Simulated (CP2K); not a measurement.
**MNDO run of C2H10N2Si (SMILES CNC[SiH2]N)**

Aim: the energy change on altering one bond length of C2H10N2Si at MNDO, from 2 runs. 

Program for the calculation: CP2K 2026.2.

1 further run of the same task is left out (set aside as unsound or not needed).

### Step 1. Starting point

C2H10N2Si has 15 atoms, charge 0, and is taken as a singlet. As SMILES, `CNC[SiH2]N`. Geometry: a rough force-field guess. This is one conformer, not always the lowest.

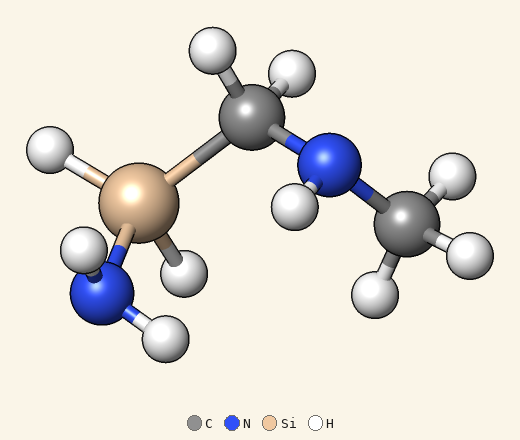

The structure, seen from a chosen angle (carbon grey, nitrogen blue, silicon light orange, hydrogen white).

### Step 2. Energy and forces at MNDO

Contents of calc.inp:

```
&global
 project_name calc
 run_type ENERGY_FORCE
 print_level MEDIUM
&end global

&force_eval
 method QS
 &dft
  charge 0
  multiplicity 1
  ! Quickstep
  &qs
   method MNDO
   eps_default 1.0E-10
   &se
    &coulomb
     cutoff [angstrom] 50
     rc_range [angstrom] 0
    &end coulomb
    &exchange
     cutoff [angstrom] 50
     rc_range [angstrom] 0
    &end exchange
   &end se
  &end qs
  &poisson
   periodic NONE
   poisson_solver ANALYTIC
  &end poisson
  ! SCF settings
  &scf
   scf_guess ATOMIC
   eps_scf 1.0E-07
   max_scf 150
   added_mos 2
   &diagonalization
    algorithm STANDARD
   &end diagonalization
   &mixing
    method DIRECT_P_MIXING
    alpha 0.4
   &end mixing
  &end scf
  &print
   &moments
    periodic F
    reference COM
    max_moment 1
   &end moments
   &mo ON
    energies T
    occupation_numbers T
    ndigits 6
    &each
     qs_scf 0
    &end each
    add_last NUMERIC
   &end mo
   &hirshfeld OFF
   &end hirshfeld
  &end print
 &end dft
 &subsys
  ! box in angstrom
  &cell
   abc [angstrom] 11.9 12 12.2
   periodic NONE
  &end cell
  &coord
   UNIT bohr
   C     -2.6900251     1.6064562     1.8630810
   N     -0.1579811     2.1641144     1.1875039
   C      1.4397823    -0.0438416     1.5136706
   Si     1.4821122    -2.4530535    -1.0754431
   N      1.0898051    -1.0348140    -3.9693697
   H     -3.8529626     3.4837101     1.6799665
   H     -2.9105562     1.0404832     3.8023179
   H     -3.5901017     0.3426073     0.5672958
   H      0.0007559     2.8926038    -0.5230762
   H      1.1652051    -0.9329578     3.4236168
   H      3.4296639     0.6578137     1.6304557
   H     -0.9191628    -4.0283292    -0.7710083
   H      3.5557087    -3.9982825    -1.1553786
   H      2.4710059     0.2596484    -4.1228155
   H     -0.5544456    -0.0517785    -3.9952590
  &end coord
  &topology
   &center_coordinates
   &end center_coordinates
  &end topology
 &end subsys
 &print
  &forces ON
  &end forces
 &end print
&end force_eval
```

Command:

```sh
$ OMP_NUM_THREADS=1 cp2k.psmp calc.inp > calc.out
```

Output:

```text
CP2K| version string:                                       CP2K version 2026.2
[...]
 GLOBAL| Method name                                                        CP2K
[...]
 GLOBAL| Run type                                                   ENERGY_FORCE
[...]
                             - Atoms:                                         15
[...]
                             - Spherical basis functions:                     30
[...]
 Number of electrons:                                                         32
[...]
     1 P_Mix/Diag. 0.40E+00    0.0     0.83964992       -23.7055335774 -2.37E+01
[...]
    20 DIIS/Diag.  0.20E-07    0.0     0.00000004       -33.0803008726 -1.49E-13
  *** SCF run converged in    20 steps ***
  Core-core repulsion energy [eV]:                           2529.66001129073948
  Core Hamiltonian energy [eV]:                             -1386.77174749098094
  Two-electron integral energy [eV]:                        -4086.09805786636571
  Electronic energy [eV]:                                   -3429.82077642416334
  Total energy [eV]:                                         -900.16076513342443
  Atomic reference energy [eV]:                               899.95086384113881
  Heat of formation [kcal/mol]:                                -4.84043917423657
[...]
 SE_DIPOLE| Moment [Debye]         -0.32932528      -0.03982613      -0.40655153
 SE_DIPOLE| Derivative [a.u.]       0.00000000       0.00000000       0.00000000
 ENERGY| Total FORCE_EVAL ( QS ) energy [hartree]            -33.080300872553302
 FORCES| Atomic forces [hartree/bohr]
 FORCES|   Atom     x               y               z               |f|
 FORCES|      1 -5.03123031E-02  7.10582716E-02 -7.47880984E-03   8.73872897E-02
 FORCES|      2  3.25883296E-02 -2.92674257E-03  2.45879495E-02   4.09283803E-02
 FORCES|      3  3.30252810E-02 -1.85647728E-02 -1.31087957E-02   4.00894063E-02
 FORCES|      4 -5.12063301E-02 -3.59640613E-02  3.04451117E-02   6.95874039E-02
 FORCES|      5 -2.19217353E-03  2.66440787E-02  3.85282658E-03   2.70103097E-02
 FORCES|      6  1.34280249E-02 -2.40081131E-02  3.86457308E-03   2.77783418E-02
 FORCES|      7 -1.01459283E-03 -1.23883113E-02  2.53922776E-02   2.82713180E-02
 FORCES|      8 -2.14903818E-02 -2.91617348E-02 -1.78769718E-02   4.03959083E-02
 FORCES|      9 -3.74865259E-04  7.58847005E-03 -1.54553372E-02   1.72218713E-02
 FORCES|     10 -4.30354795E-03  1.98776514E-03 -8.47850613E-03   9.71374291E-03
 FORCES|     11  3.56117353E-03  1.80135736E-03  8.03035194E-04   4.07083662E-03
 FORCES|     12  3.73240688E-02  2.09260971E-02 -2.28475209E-03   4.28509947E-02
 FORCES|     13  4.60303924E-03  1.96932023E-03  3.34088637E-03   6.01894627E-03
[...]
```

Run time: 1 s. Hardware: 1 thread of Intel Xeon 6975P-C (Granite Rapids), shared host; peak memory 0.18 GiB.

### Step 3. The distorted shape, same level

Contents of run.inp:

```
&FORCE_EVAL
  METHOD QS
  &DFT
    CHARGE 0
    MULTIPLICITY 1
    # Quickstep
    &QS
      METHOD MNDO
      EPS_DEFAULT 1.0E-10
      &SE
        &COULOMB
          CUTOFF [angstrom] 50
          RC_RANGE [angstrom] 0
        &END COULOMB
        &EXCHANGE
          CUTOFF [angstrom] 50
          RC_RANGE [angstrom] 0
        &END EXCHANGE
      &END SE
    &END QS
    # no periodic images
    &POISSON
      PERIODIC NONE
      POISSON_SOLVER ANALYTIC
    &END POISSON
    # SCF settings
    &SCF
      SCF_GUESS ATOMIC
      EPS_SCF 1.0E-07
      MAX_SCF 150
      ADDED_MOS 2
      &DIAGONALIZATION
        ALGORITHM STANDARD
      &END DIAGONALIZATION
      &MIXING
        METHOD DIRECT_P_MIXING
        ALPHA 0.4
      &END MIXING
    &END SCF
    &PRINT
      &MOMENTS
        PERIODIC F
        REFERENCE COM
        MAX_MOMENT 1
      &END MOMENTS
      &MO ON
        ENERGIES T
        OCCUPATION_NUMBERS T
        NDIGITS 6
        &EACH
          QS_SCF 0
        &END EACH
        ADD_LAST NUMERIC
      &END MO
      &HIRSHFELD OFF
      &END HIRSHFELD
    &END PRINT
  &END DFT
  # structure
  &SUBSYS
    &CELL
      ABC [angstrom] 12.3 12.6 12.2
      PERIODIC NONE
    &END CELL
    &COORD
      UNIT bohr
      C     -1.9922948     0.4801548     1.9729440
      N      0.5397492     1.0378130     1.2973669
      C      2.1375127    -1.1701430     1.6235336
      Si     2.1798425    -3.5793548    -0.9655801
      N      1.7875354    -2.1611154    -3.8595067
      H     -3.8529626     3.4837101     1.6799665
      H     -2.2128258    -0.0858181     3.9121809
      H     -2.8923713    -0.7836940     0.6771588
      H      0.6984862     1.7663024    -0.4132132
      H      1.8629355    -2.0592591     3.5334798
      H      4.1273943    -0.4684877     1.7403187
      H     -0.2214324    -5.1546305    -0.6611453
      H      4.2534390    -5.1245839    -1.0455155
      H      3.1687362    -0.8666530    -4.0129525
      H      0.1432847    -1.1780798    -3.8853960
    &END COORD
    &TOPOLOGY
      &CENTER_COORDINATES
      &END CENTER_COORDINATES
    &END TOPOLOGY
  &END SUBSYS
  &PRINT
    &FORCES ON
    &END FORCES
  &END PRINT
&END FORCE_EVAL

&GLOBAL
  PROJECT run
  RUN_TYPE ENERGY_FORCE
  PRINT_LEVEL MEDIUM
&END GLOBAL
```

Command:

```sh
$ OMP_NUM_THREADS=1 cp2k.psmp -i run.inp > run.out 2>&1
```

Output:

```text
CP2K| version string:                                       CP2K version 2026.2
[...]
 GLOBAL| Method name                                                        CP2K
[...]
 GLOBAL| Run type                                                   ENERGY_FORCE
[...]
                             - Atoms:                                         15
[...]
                             - Spherical basis functions:                     30
[...]
 Number of electrons:                                                         32
[...]
     1 P_Mix/Diag. 0.40E+00    0.0     0.84026186       -23.8388809405 -2.38E+01
[...]
    20 DIIS/Diag.  0.19E-07    0.0     0.00000004       -32.9476975820  3.55E-14
  *** SCF run converged in    20 steps ***
  Core-core repulsion energy [eV]:                           2500.70800605775457
  Core Hamiltonian energy [eV]:                             -1381.22949885376102
  Two-electron integral energy [eV]:                        -4032.06190659576259
  Electronic energy [eV]:                                   -3397.26045215164277
  Total energy [eV]:                                         -896.55244609388785
  Atomic reference energy [eV]:                               899.95086384113881
  Heat of formation [kcal/mol]:                                78.36938122244682
[...]
 SE_DIPOLE| Moment [Debye]         -0.87187948       0.67413278      -0.39939665
 SE_DIPOLE| Derivative [a.u.]       0.00000000       0.00000000       0.00000000
 ENERGY| Total FORCE_EVAL ( QS ) energy [hartree]            -32.947697582013085
 FORCES| Atomic forces [hartree/bohr]
 FORCES|   Atom     x               y               z               |f|
 FORCES|      1 -4.52039704E-02  8.39487759E-02 -1.03334224E-02   9.59039912E-02
 FORCES|      2  2.29114855E-03  8.10571499E-03  2.54612946E-02   2.68184544E-02
 FORCES|      3  3.26780080E-02 -1.96934186E-02 -1.06526327E-02   3.96126435E-02
 FORCES|      4 -5.07926030E-02 -3.64316129E-02  2.91060018E-02   6.89515067E-02
 FORCES|      5 -2.21007507E-03  2.67273194E-02  4.54308112E-03   2.72006180E-02
 FORCES|      6  5.41032667E-02 -8.54131860E-02  8.24219721E-03   1.01442149E-01
 FORCES|      7 -8.82455260E-03  4.61561525E-03  1.88181401E-02   2.12908203E-02
 FORCES|      8 -2.84038776E-02 -7.97842361E-03 -1.65365326E-02   3.38214787E-02
 FORCES|      9 -9.07320724E-04  7.98759104E-03 -1.47350726E-02   1.67853271E-02
 FORCES|     10 -4.17710073E-03  1.86635112E-03 -8.30170035E-03   9.47890636E-03
 FORCES|     11  3.30294713E-03  1.95968015E-03  8.01705804E-04   3.92333254E-03
 FORCES|     12  3.72538359E-02  2.12305751E-02 -2.02908753E-03   4.29267144E-02
 FORCES|     13  4.54165298E-03  2.12429648E-03  3.52118018E-03   6.12682276E-03
[...]
```

Wall time 1 s (1 thread of Intel Xeon 6975P-C (Granite Rapids), shared host); peak memory 0.18 GiB.

### Step 4. Outcome

Level: MNDO.

```
                                                         quantity          value
                                        first shape: total energy   -33.08030 Eh
                                       first shape: dipole moment         0.52 D
                                         first shape: HOMO energy       -9.54 eV
                                         first shape: LUMO energy        1.67 eV
                                       first shape: HOMO–LUMO gap       11.21 eV
           first shape: heat of formation at this unrelaxed shape  -4.8 kcal/mol
                            first shape: largest force on an atom     4.494 eV/Å
                                    distorted shape: total energy   -32.94770 Eh
                                   distorted shape: dipole moment         1.17 D
                                     distorted shape: HOMO energy       -9.40 eV
                                     distorted shape: LUMO energy        0.13 eV
                                   distorted shape: HOMO–LUMO gap        9.53 eV
       distorted shape: heat of formation at this unrelaxed shape  78.4 kcal/mol
                        distorted shape: largest force on an atom     5.216 eV/Å
energy change with the C1–H6 bond stretched from 1.173 to 1.876 Å       3.608 eV
```

**Reading.** One bond (distorted shape) is far stretched, which a spin-restricted single reference describes badly. With the C1–H6 bond stretched from 1.173 to 1.876 Å the energy rises by 3.61 eV (83 kcal/mol). The first shape isn't relaxed at this level, so the change isn't measured from a minimum. A restricted reference can't describe the breaking bond well at this length. The largest force (first shape) is 4.49 eV/Å: the shape isn't a stationary point for this species at this level.
